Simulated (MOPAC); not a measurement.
## CH7NOSi2: geometry relaxation

System: CH7NOSi2.
Method: PM6-D3H4, closed shell, dispersion D3H4, COSMO solvent hexane (MOPAC 23.2.5).

The run did not end well. The atoms were displaced at random from an optimised geometry.

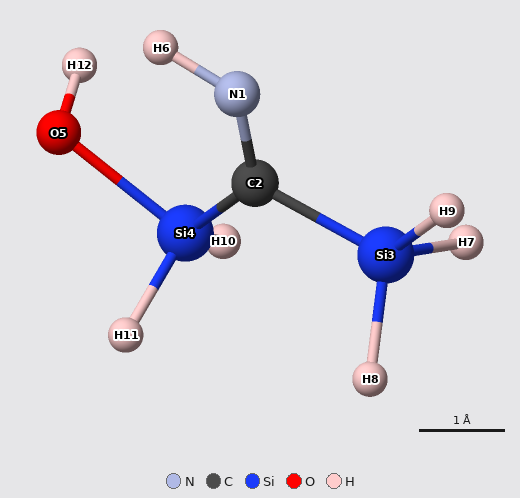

*The input geometry (ball-and-stick view, seen at a tilt; atoms are numbered from 1 in the order of the input).*

Bond lengths as drawn: C–N 1.31 Å, C–Si 1.80 to 1.81 Å, H–N 1.07 Å, H–O 1.10 Å, H–Si 1.09 to 1.55 Å and O–Si 1.92 Å.

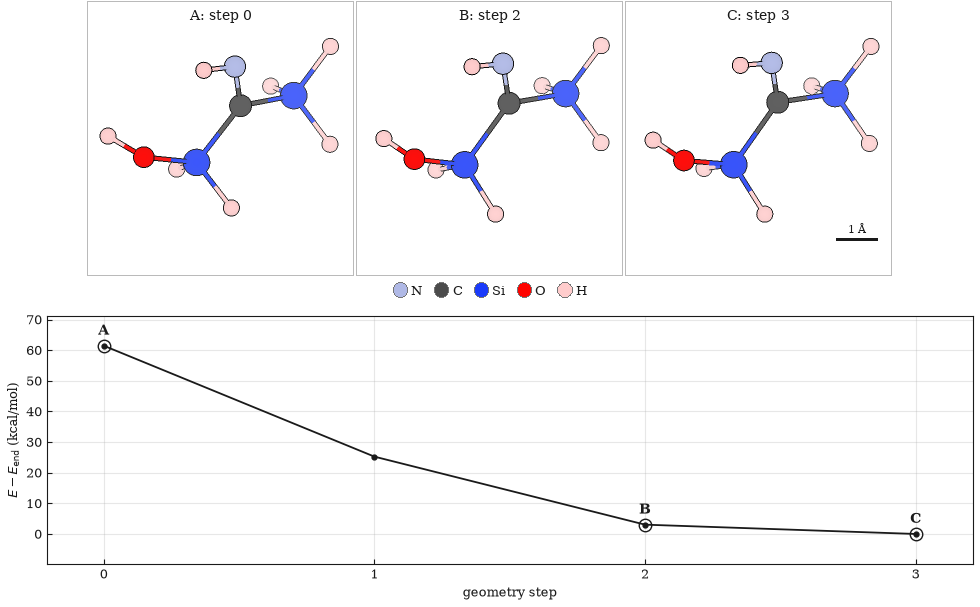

*Frames of the relaxation (ball-and-stick view, seen at a tilt) above the curves, on which the letters mark them (steps are counted from 0).*

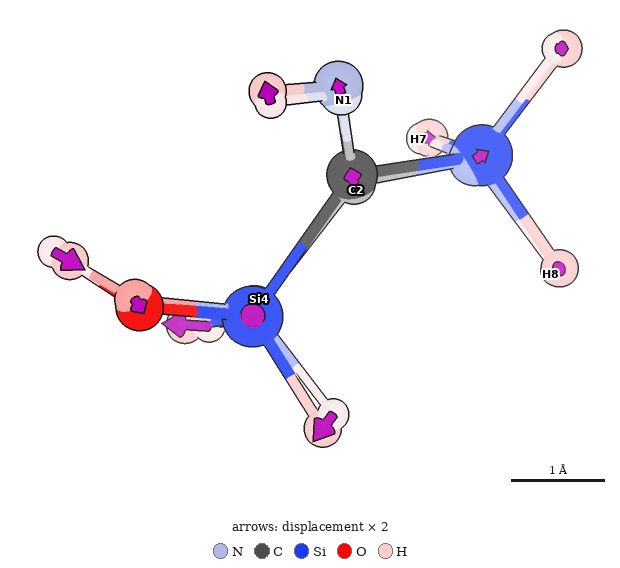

*Start (faint) and end (solid) with the displacements as pink arrows, magnified 2 times (ball-and-stick view, seen at a tilt). The two geometries are laid on each other by the best rigid fit.*

The relaxation stopped without meeting its thresholds, so the last structure isn't shown to be converged. H10 moves most after the best rigid fit: 0.29 Å. By element the largest moves are H 0.29 Å, Si 0.20 Å, O 0.11 Å, C 0.11 Å, N 0.10 Å. Among the contacts that change: Si4–H10 1.086 → 1.471 Å, Si4–O5 1.916 → 1.689 Å, O5–H12 1.102 → 0.951 Å, C2–Si3 1.795 → 1.912 Å. Among the angles that change: C2–Si4–H11 97.9° → 109.8°, C2–Si4–H10 126.2° → 117.9°, O5–Si4–H11 98.2° → 106.0°. Over 3 geometry steps the energy falls by 61.5 kcal/mol. (Atoms are counted from 1 in the order of the input.)

The input that produced these results follows, with the program's output.

### Input file (input.mop)
```
PM6-D3H4 CYCLES=4 C.I.=(7,6) MECI EPS=1.88 ITRY=65 DISP CIS AUX(PRECISION=6) T=10M THREADS=1
CH7NOSi2

N     0.000000  0    0.000000  0    0.000000  0   0   0   0
C     1.305475  1    0.000000  0    0.000000  0   1   0   0
Si    1.795103  1  115.175140  1    0.000000  0   2   1   0
Si    1.813182  1  131.210970  1 -166.465570  1   2   1   3
O     1.916346  1  100.219630  1   -9.529860  1   4   2   1
H     1.070974  1  118.721540  1  179.941170  1   1   2   3
H     1.511359  1  111.216640  1 -111.185440  1   3   2   1
H     1.494164  1  105.537130  1  122.024940  1   3   7   2
H     1.545361  1  107.299720  1 -114.464460  1   3   8   7
H     1.086312  1  126.203690  1  115.637130  1   4   2   1
H     1.526766  1  118.991550  1  112.457740  1   4  10   5
H     1.101571  1  107.169100  1  -35.912870  1   5   4  10
```

Launched with:
```bash
mopac input.mop
```

### Log
```
MOPAC v23.2.5
PM6-D3H4 CALCULATION RESULTS

 *  PM6-D3H4   - CORRECT DISPERSION AND HYDROGEN BOND TERMS USING THE D3H4 METHOD
 *  CIS        - C.I. USES 1 ELECTRON EXCITATIONS ONLY
 *  C.I.=(N,M) - 6 DOUBLY FILLED LEVELS USED IN A C.I. INVOLVING 7 M.O.'S
 *  EPS=1.88   - USE COSMO IMPLICIT SOLVATION MODEL
 *  THREADS=1  - MULTI-THREADING NOT USED
 *  CYCLES=    - DO A MAXIMUM OF 4 STEPS
 *  ITRY=      - DO A MAXIMUM OF    65 ITERATIONS FOR SCF
 *  AUX        - OUTPUT AUXILIARY INFORMATION
 *  DISP       - PRINT DISPERSION AND HYDROGEN BOND ENERGIES
 *  MECI       - M.E.C.I. WORKING TO BE PRINTED
PM6-D3H4 CYCLES=4 C.I.=(7,6) MECI EPS=1.88 ITRY=65 DISP CIS AUX(PRECISION=6) T=10M THREADS=1
 CH7NOSi2

  ATOM    CHEMICAL      BOND LENGTH      BOND ANGLE     TWIST ANGLE
 NUMBER    SYMBOL       (ANGSTROMS)      (DEGREES)       (DEGREES)
   (I)                     NA:I           NB:NA:I       NC:NB:NA:I       NA    NB    NC
     1       N          0.00000000       0.0000000       0.0000000        0     0     0
     2       C          1.30547500  *    0.0000000       0.0000000        1     0     0
     3      Si          1.79510300  *  115.1751400  *    0.0000000        2     1     0
     4      Si          1.81318200  *  131.2109700  * -166.4655700  *     2     1     3
     5       O          1.91634600  *  100.2196300  *   -9.5298600  *     4     2     1
     6       H          1.07097400  *  118.7215400  *  179.9411700  *     1     2     3
     7       H          1.51135900  *  111.2166400  * -111.1854400  *     3     2     1
     8       H          1.49416400  *  105.5371300  *  122.0249400  *     3     7     2
     9       H          1.54536100  *  107.2997200  * -114.4644600  *     3     8     7
    10       H          1.08631200  *  126.2036900  *  115.6371300  *     4     2     1
    11       H          1.52676600  *  118.9915500  *  112.4577400  *     4    10     5
    12       H          1.10157100  *  107.1691000  *  -35.9128700  *     5     4    10

          CARTESIAN COORDINATES

    NO.       ATOM           X           Y           Z

     1         N          0.0000      0.0000      0.0000
     2         C          1.3055      0.0000      0.0000
     3        Si          2.0691      1.6246      0.0000
     4        Si          2.5001     -1.3262     -0.3192
     5         O          1.3249     -2.8393     -0.3623
     6         H         -0.5147     -0.9392     -0.0010
     7         H          2.7626      1.9030     -1.3137
     8         H          3.1277      1.7533      1.0465
     9         H          1.0479      2.7600      0.2372
    10         H          3.2081     -1.3676     -1.1420
    11         H          3.0144     -1.4921      1.1087
    12         H          1.1283     -3.0682     -1.4217

           Empirical Formula: C H7 N O Si2  =    12 atoms

      MOLECULAR POINT GROUP   :   C1

      RHF CALCULATION, NO. OF DOUBLY OCCUPIED LEVELS = 15

          Geometry optimization using EF

          DIAGONAL MATRIX USED AS START HESSIAN

 CYCLE:     1 TIME:   0.105 TIME LEFT: 10.00M  GRAD.:   239.966 HEAT:  15.94066
 CYCLE:     2 TIME:   0.090 TIME LEFT: 10.00M  GRAD.:   136.830 HEAT: -20.26280
 CYCLE:     3 TIME:   0.094 TIME LEFT: 10.00M  GRAD.:    39.212 HEAT: -42.46972
 CYCLE:     4 TIME:   0.090 TIME LEFT:  9.99M  GRAD.:    30.212 HEAT: -45.50945

          DEGENERATE ENERGY LEVELS DETECTED IN MECI
          SOME OF THESE LEVELS WOULD BE TREATED BY MECI,
          WHILE OTHERS WOULD NOT.  THIS WOULD RESULT IN
          NON-REPRODUCIBLE ELECTRONIC ENERGIES.

  EIGENVALUES OF ACTIVE SPACE
  -12.7000  -12.4696  -11.4266  -11.3161  -11.1907   -8.7319   -0.1889

  EIGENVALUES BELOW ACTIVE SPACE
  -19.5312  -17.8148  -17.1078  -14.7276  -13.6922  -13.0014

  EIGENVALUES ABOVE ACTIVE SPACE
   -0.1709    0.2499    0.5510    1.0739    1.1087

          JOB STOPPED. TO CONTINUE, SPECIFY "GEO-OK".

 *                                                                            *
 *     Error and normal termination messages reported in this calculation     *
 *                                                                            *
 * JOB STOPPED. TO CONTINUE, SPECIFY "GEO-OK".                                *
 * JOB ENDED NORMALLY                                                         *
 *                                                                            *

 TOTAL JOB TIME:             0.39 SECONDS

 == MOPAC DONE ==
```

### Trajectory as extended XYZ (Å, eV, eV/Å), 4 frames, from step=0 to step=3
```
12
Properties=species:S:1:pos:R:3 step=0 energy=0.69125
N     0.0000    0.0000    0.0000
C     1.3055    0.0000    0.0000
Si    2.0691    1.6246    0.0000
Si    2.5001   -1.3262   -0.3192
O     1.3249   -2.8393   -0.3623
H    -0.5147   -0.9392   -0.0010
H     2.7626    1.9030   -1.3137
H     3.1277    1.7533    1.0465
H     1.0479    2.7600    0.2372
H     3.2081   -1.3676   -1.1420
H     3.0144   -1.4921    1.1087
H     1.1283   -3.0682   -1.4217
12
Properties=species:S:1:pos:R:3 step=1 energy=-0.87868
N     0.0000    0.0000    0.0000
C     1.2921    0.0000    0.0000
Si    2.0743    1.6700    0.0000
Si    2.5008   -1.3706   -0.3015
O     1.3650   -2.8305   -0.3791
H    -0.4976   -0.9251   -0.0104
H     2.7619    1.9409   -1.3105
H     3.1326    1.7903    1.0450
H     1.0706    2.7984    0.2340
H     3.2718   -1.4234   -1.2682
H     3.0946   -1.5736    1.0762
H     1.1561   -3.0192   -1.3869
12
Properties=species:S:1:pos:R:3 step=2 energy=-1.84166
N     0.0000    0.0000    0.0000
C     1.2962    0.0000    0.0000
Si    2.1091    1.7164    0.0000
Si    2.5182   -1.4242   -0.2453
O     1.4869   -2.8070   -0.3569
H    -0.4801   -0.9052   -0.0298
H     2.7869    1.9694   -1.3054
H     3.1646    1.8097    1.0454
H     1.1311    2.8270    0.2357
H     3.3242   -1.4891   -1.4020
H     3.2494   -1.6255    1.0312
H     1.2486   -2.9727   -1.2802
12
Properties=species:S:1:pos:R:3 step=3 energy=-1.97348
N     0.0000    0.0000    0.0000
C     1.2825    0.0000    0.0000
Si    2.1097    1.7236    0.0000
Si    2.5059   -1.4388   -0.1957
O     1.5359   -2.8180   -0.2899
H    -0.4765   -0.9008   -0.0408
H     2.7818    1.9631   -1.3051
H     3.1633    1.7913    1.0471
H     1.1420    2.8244    0.2432
H     3.3138   -1.4939   -1.4234
H     3.3012   -1.5860    1.0304
H     1.2594   -3.0287   -1.1752
```

### Outcome

- outcome: not converged
- basis functions: 37
- hardware: 1 thread of Arm Neoverse N1, 98 GiB of memory available, shared host
- peak memory: 0.12 GiB

### What went wrong

Some settings of this run were drawn to be unusual or wrong. The run did not converge. Its last values are not results. Notes on the run: JOB STOPPED. TO CONTINUE, SPECIFY "GEO-OK".
